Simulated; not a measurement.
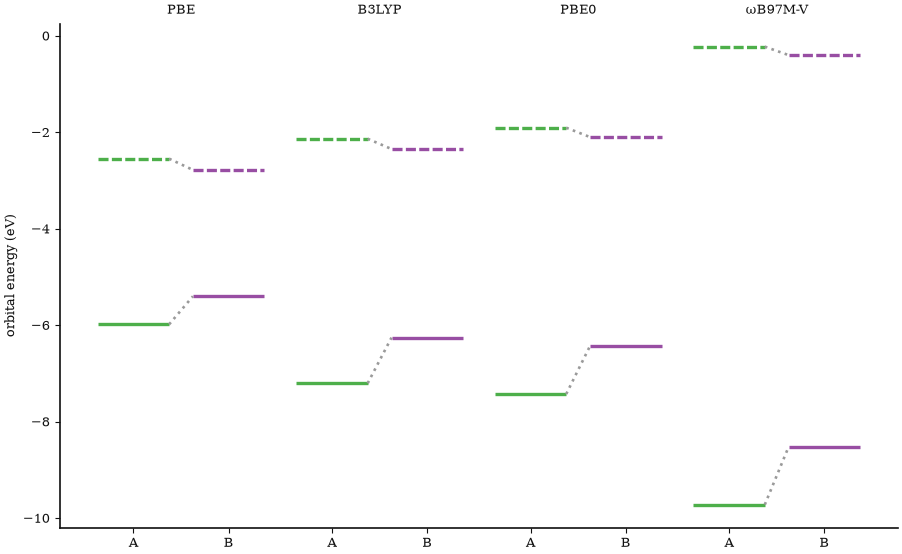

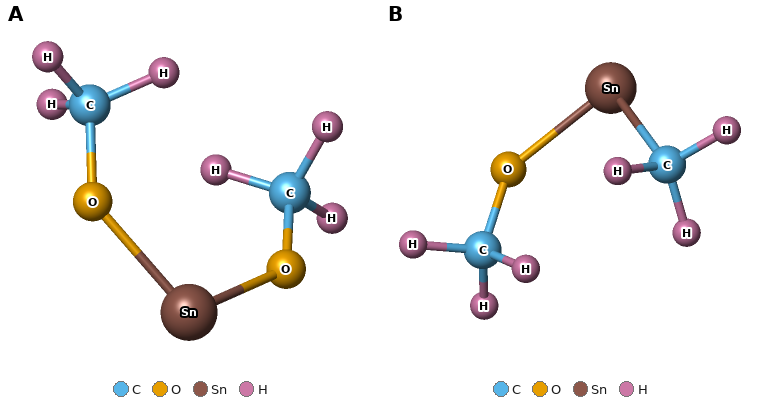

One change: A, C₂H₆O₂Sn (SMILES C[O][Sn][O]C), becomes B, C₂H₆OSn (SMILES C[O][Sn][CH3]). CH₃O (bound through O) on Sn is replaced by CH₃. HOMO (solid) and LUMO (dashed) computed in def2-TZVPP at PBE0-D4/def2-TZVP geometries, both minima by their frequencies, gas phase.

### What does the change do to HOMO and LUMO?

PBE: the HOMO rises by 0.58 eV, the LUMO falls by 0.23 eV, and the separation goes from 3.44 to 2.62 eV. B3LYP: the HOMO rises by 0.95 eV, the LUMO falls by 0.21 eV, and the separation goes from 5.07 to 3.91 eV. PBE0: the HOMO rises by 1.00 eV, the LUMO falls by 0.19 eV, and the separation goes from 5.52 to 4.33 eV. ωB97M-V: the HOMO rises by 1.20 eV, the LUMO falls by 0.18 eV, and the separation goes from 9.50 to 8.12 eV.

### Do the functionals agree on the effect?

They agree on the direction for both levels; the HOMO shift lies between 0.58 and 1.20 eV and the LUMO shift between −0.23 and −0.18 eV, while the separations themselves differ by up to 6.1 eV between functionals.

Note: core potentials past krypton; spin-orbit coupling is left out, and with Sn it can shift these values; one conformer of each flexible molecule.
